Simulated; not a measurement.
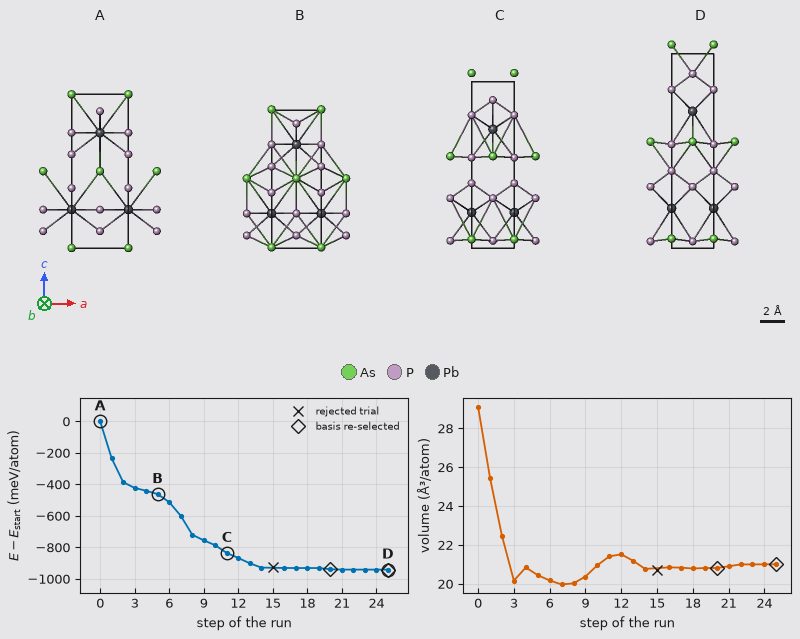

Frames of a relaxation of solid AsP$_{3}$Pb (built on the YAl3Ag-119 type type), marked on the history of the run. A ball-and-stick model of the larger cell on standard axes (2 times the calculation's cell), seen along the b axis.

The calculation used DFT, PBEsol, plane waves, PAW.

The input:
```yaml
crystal:
  lattice:
    - [-2.37508307, 2.38520608, 6.42591802]
    - [2.37508307, -2.38520608, 6.42591802]
    - [2.37508307, 2.38520608, -6.42591802]
  atoms:
    - { symbol: As, position: [0.000139, 0.000139, 0.0] }
    - { symbol: P, position: [0.2498515, 0.7498515, 0.5] }
    - { symbol: P, position: [0.609663, 0.609663, 0.0] }
    - { symbol: P, position: [0.390141, 0.390141, 0.0] }
    - { symbol: Pb, position: [0.750203, 0.250203, 0.5] }
kpoints:
  mp_grid: { grid: [6, 6, 6] }
hamiltonian:
  xc: pbesol
scf:
  occupations: { method: fermi_dirac, width: 0.03 }
relax:
  f_tol: 0.01
  cell: {}
  max_steps: 120
```

Launched with:
```bash
dft run input.yaml --threads 2 --pin off --max-ram 2211MiB --backend cpu --events-out ev --progress --plain --runs-dir out
```

Describe the path.

The energy falls by 941 meV per atom in 22 accepted moves (25 points after the start). The largest force component goes from 0.07 to 0.0058 eV/Å. The pressure goes from −11.10 to 0.00 GPa. The line search rejected the trial step at point 15 of the run, counted from 0. The SCF was repeated twice at an unchanged geometry on a basis and grid sized afresh for the cell, which shifted the energy by 8.0 meV per atom at most. The atom that moves furthest relative to the cell is P3 (1.23 Å along −c). Largest moves by element: P 1.23 Å, As 0.78 Å, Pb 0.74 Å. The drawn cell changes as follows: a 4.750 → 3.520 Å (−25.9 %), b 4.770 → 3.678 Å (−22.9 %), c 12.852 → 16.230 Å (+26.3 %); the volume changes by −27.9 %. Some distances before and after: P2–P3 2.989 → 4.928 Å, As1–Pb5 3.995 → 5.843 Å, As1–P3 3.648 → 2.555 Å, As1–Pb5 (another image) 4.002 → 3.138 Å. New near contacts form, among them: P2–P4 (2.98 → 2.20 Å), P3–P4 (2.82 → 2.22 Å). The space group stays Imm2 (No. 44). Cost: 3.7 min on 2 threads of Arm Neoverse V2 (shared host), peak memory 0.46 GiB. Energy changes below include the shifts from bases selected anew. From step 0 to 5: P3 moves most (0.22 Å), volume −29.8 %, energy −462 meV per atom. From step 5 to 11: P atoms move most (0.68 Å), volume +4.7 %, energy −374 meV per atom. From step 11 to 25: P2 moves most (0.26 Å), volume −1.9 %, energy −106 meV per atom.
